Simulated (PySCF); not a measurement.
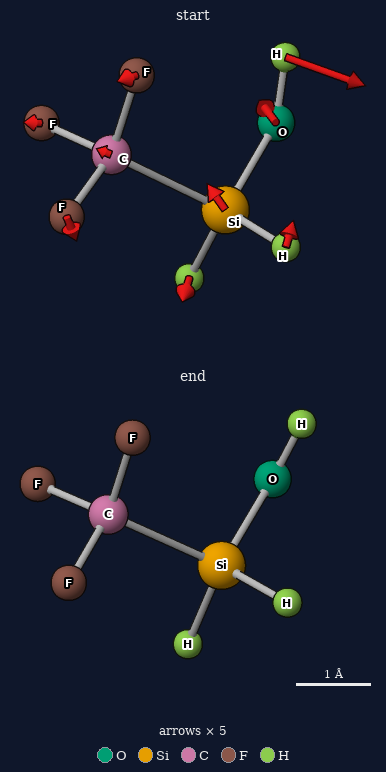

The structure of CH3F3OSi before (top) and after (bottom) a relaxation, at one scale. The red arrows give the displacements, magnified 5 times.

The picture is a ball-and-stick view, seen at a tilt.

The start comes from GFN2-xTB.

The calculation used PBE0-D3(BJ)/def2-SVP geometry optimisation, gas phase (PySCF 2.14.0, density-fitted response routines). 

> What changed between the two?

The energy falls by 2.88 kcal/mol in 17 geometry steps. The largest force component goes from 1.5 to 0.016 eV/Å. The largest move after the best rigid fit is that of an H atom, 0.24 Å. Largest moves by element: H 0.24 Å, O 0.13 Å, Si 0.09 Å, F 0.09 Å, C 0.05 Å. Some distances before and after: O–Si 1.609 → 1.655 Å, H–Si 1.458 → 1.491 Å, C–Si 1.953 → 1.931 Å, C–F 1.357 → 1.347 Å. Bond angles that change, for instance: Si–O–H 125.9° → 118.0°, H–Si–H 118.6° → 112.5°, Si–C–F 114.4° → 110.8°. Among other motions, groups turn about O–Si by about 25°.

Cost: the PBE0-D3(BJ)/def2-SVP geometry optimisation behind this (9 atoms in its input) took 68 s of wall time on one thread (processor not recorded).
